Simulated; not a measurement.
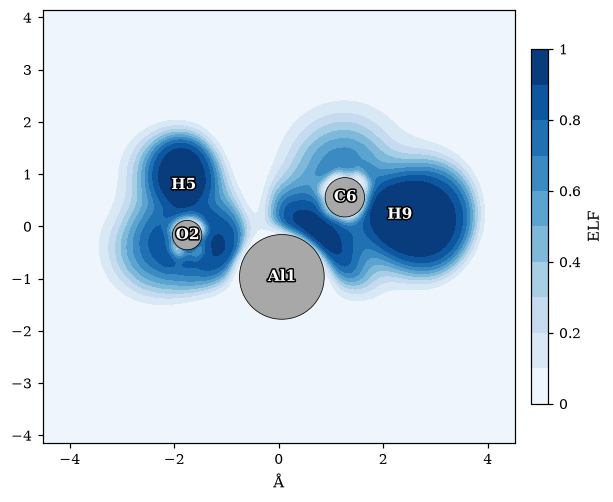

Figure. CH₅AlF₂O. Electron localisation function on the plane of atoms Al1, C6 and H9. Grey discs cover the atomic cores.

The product side of a reaction path; geometry: PBE0-D4/def2-TZVP.

All numbers below come from RKS PBE0-D4/def2-TZVPP.

```xyz
10

Al   -0.6785    0.0235   -0.4941
O     1.0533    0.6469   -1.2283
F    -0.6974   -1.2569   -1.5714
F    -1.6851    1.2768   -0.8987
H     1.7937    0.7554   -0.6228
C    -0.3188   -0.3129    1.3858
H     1.3108    0.0211   -1.9180
H    -0.0076    0.5925    1.9168
H    -1.2211   -0.6706    1.8910
H     0.4506   -1.0757    1.5397
```

Question: Describe what can be read from this map.

Answer: Atoms in the plane: Al, O, H and C. C–Al (1.94 Å): the ELF peaks at about 0.95 between the atoms; a shared but strongly polarised pair. Al–O (1.98 Å): the ELF peaks at about 0.90 in the valence shell of O, 0.6 Å from its nucleus, and is about 0.55 at the midpoint. O–H (0.96 Å): the ELF climbs to about 1 towards the hydrogen, as it does in any bond to H; a covalent bond by its length. C–H (1.09 Å): the ELF climbs to about 1 towards the hydrogen (an ordinary covalent bond to hydrogen).

Cost: the PBE0-D4/def2-TZVPP run behind this (10 atoms in its input) took 4.2 s of wall time on 4 threads of AMD EPYC. The command was `dft run in.yaml --threads 4 --pin off --events-out ev --progress --plain --max-ram 9574MiB`. The host was shared with other jobs. The program was a development build.
